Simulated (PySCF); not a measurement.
# CH$_{3}$AlO$_{4}$ (SMILES O[C][O][Al]([OH])[OH]) (triplet): what the fields show

```xyz
9

C    -0.8178    1.5987    0.4979
O    -1.7720    2.4380    0.0925
O    -0.5287    0.4649   -0.1347
Al    0.6895   -0.7328   -0.0963
O     1.9386   -0.6277    1.0328
O     0.5862   -2.0189   -1.1881
H    -2.6135    2.2351    0.5340
H     2.6461   -1.2675    1.1196
H    -0.0839   -2.1125   -1.8660
```

Geometry: PBE0-D3(BJ)/def2-SVP.

Method: PySCF, UKS B3LYP, pcH-1 on Al C H O, non-relativistic, mean-field spin-orbit, GIAO.

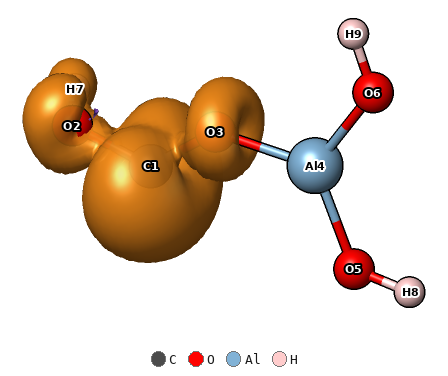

Figure 1. Isosurfaces of the spin density (α minus β) at +0.04 (orange) and −0.04 e/Å³ (purple), seen at a tilt.

### Which atoms carry the spin?

The unpaired spin (2 electrons) lies mostly on C1 (about 1.3), O3 (about 0.3) and O2 (about 0.2), in electrons by Hirshfeld's partition.

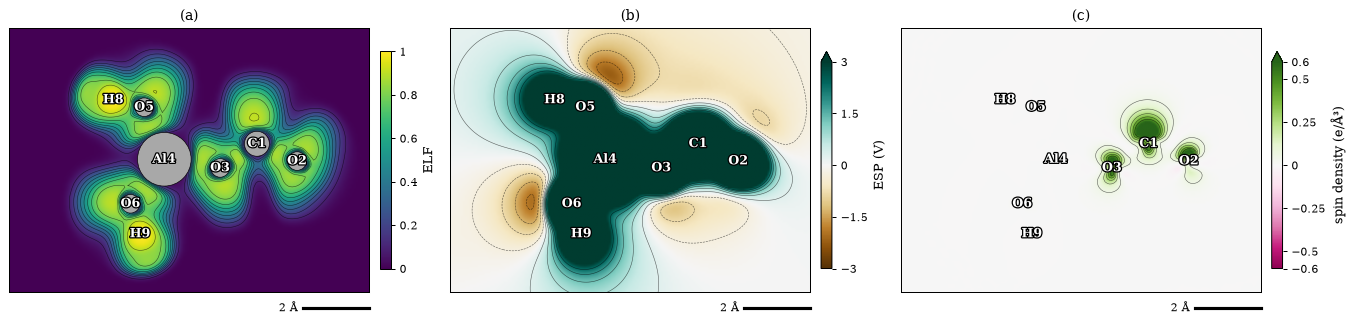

Figure 2. (a) electron localisation function; (b) molecular electrostatic potential; (c) spin density (α minus β) on the plane of atoms O5, Al4 and O6. Grey discs cover the atomic cores in the ELF map.

### What do the fields say about this system?

- The plane passes through C, O, Al and H nuclei.
- C–O (1.33 Å): the ELF peaks at about 0.85 between the atoms, as expected for a polar covalent bond.
- Al–O (1.69 Å): the ELF peaks at about 0.85 in the valence shell of O, 0.6 Å from its nucleus, and is about 0.45 at the midpoint.
- O–H (0.96 Å): the ELF climbs to about 1 towards the hydrogen, as it does in any bond to H; an ordinary covalent bond to hydrogen.
- The ELF also peaks beside O6, O3, O2, C1 and O5, away from the bonds: non-bonding electrons, paired or unpaired.
- In this plane, outside the dense part of the molecule, the potential is most negative (−2.2 V) near O5.

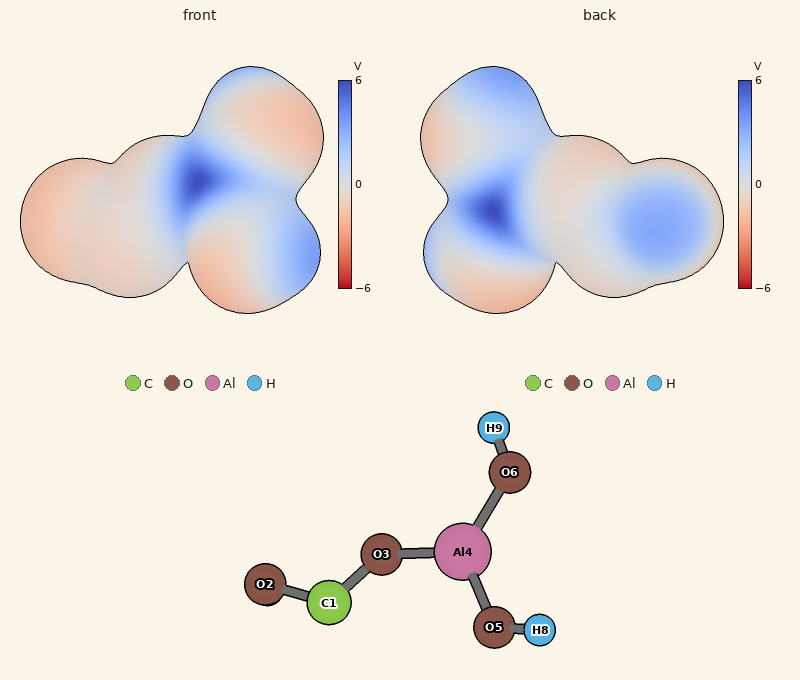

Figure 3. The molecular electrostatic potential painted on the density surface at 0.004 e/bohr³, seen from the front and from behind; red is negative and blue positive. The bare structure is drawn below in the same view.

### Which sites attract a positive test charge, and which a negative one?

A positive charge is drawn to the negative regions and a negative charge to the positive ones. The most negative region (about −1.9 V) lies over O5, the most positive (about +5.6 V) over Al4. O5 is a likely acceptor of a hydrogen bond.

Timing: the PySCF run behind this (9 atoms in its input) took 92 s (wall time) on one thread of Intel Xeon at 2.5 GHz, with a peak memory of 0.65 GiB. The host was shared with other jobs.
